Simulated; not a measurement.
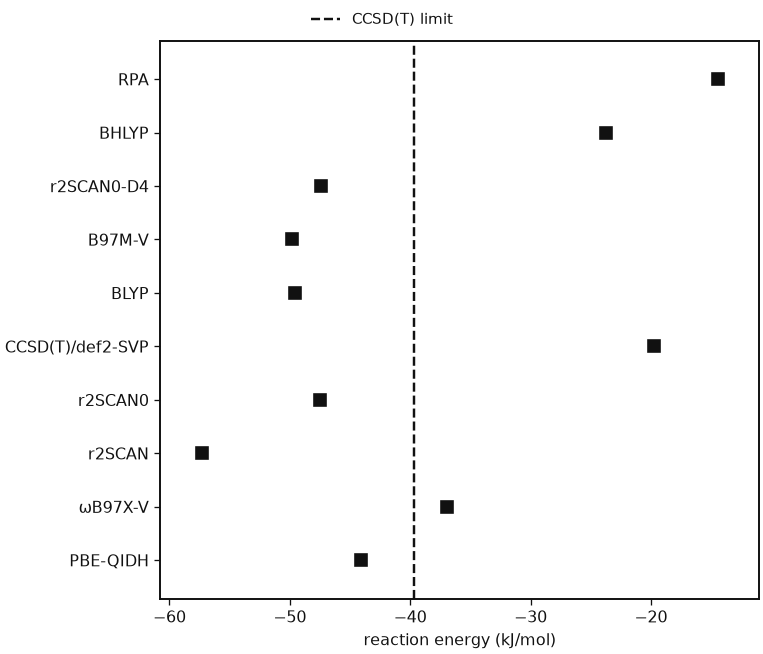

Electronic reaction energy of CH₆OSi (CO[SiH3]) + Cl ([Cl]) [doublet] → CH₅OSi (CO[SiH2]) [doublet] + HCl (Cl) (SMILES in brackets) at several levels (functionals in def2-TZVPP unless a basis is named), isolated molecules at PBE0-D4 triple-zeta geometries, minima by their frequencies, no zero-point or thermal terms. The line is frozen-core CCSD(T) at the basis limit (MP2 extrapolated from triple and quadruple zeta, plus CCSD(T) less MP2 in a smaller set). RPA and PBE-QIDH hold a correlation term that converges slowly with the basis, so part of the distance to the limit is basis error. No dispersion term is added to BHLYP, BLYP, r2SCAN0, r2SCAN and PBE-QIDH. The distance of CCSD(T)/def2-SVP to the limit includes basis error. The limit lies 5.5 kJ/mol from CCSD(T)/def2-TZVPP, so the line itself is uncertain by a part of that.

### Which level comes closest to the line (CCSD(T) limit), and which misses most?

Closest ωB97X-V (−36.9 kJ/mol), against −39.7 kJ/mol; farthest RPA (−14.4 kJ/mol).

### What range do the values span, the line included?

From −57.3 kJ/mol (r2SCAN) to −14.4 kJ/mol (RPA).
